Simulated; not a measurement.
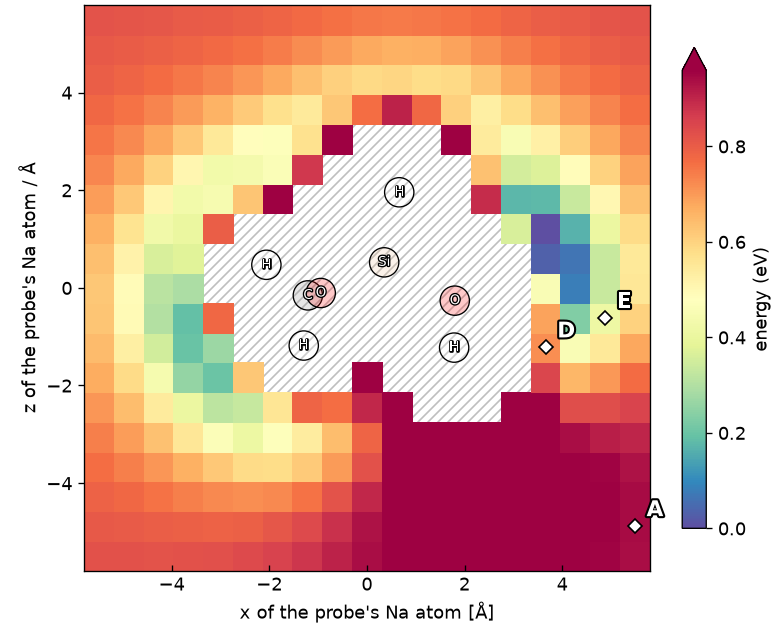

CH₄O₂Si (SMILES O[SiH]1CO1) with the probe Na+. The probe is moved over the plane through the molecule's long axis and the normal of its main plane. The first coordinate is: x of the probe's Na atom; the second: z of the probe's Na atom. Nothing is relaxed (molecule and probe rigid). The grid has 19 × 19 points. At 76 points there is no value (left out of the scan, as a rule where atoms come close). Points are written as (first, second). All energies are given in eV relative to the lowest grid point. Energies and slopes of some neighbouring points disagree (a jump in structure or state, or too coarse a mesh). Level of theory: RKS PBE0-D4/def2-SVP.

Drawn: one coloured cell a grid point, labelled circles for the molecule's atoms, projected on the plane, one colour for all values above the top of the scale, hatched blanks where no value was computed, lettered points.

### Is E the lowest point of the computed grid?

No. E lies 0.41 eV above the lowest grid point, which is at (3.66 Å, 1.22 Å) [nearest 1 O at 2.38 Å].

### Rank the lettered points by energy, lowest first.

E (0.41 eV), D (0.72 eV), A (0.94 eV).

The run behind this (9 atoms in its input) took 20 min on one thread of Arm Neoverse V2. Command: `dft run input.yaml --threads 1 --pin off --max-ram 2560MiB --backend cpu --events-out ev --progress --plain --runs-dir out`. The host was shared, and the program was a development build.
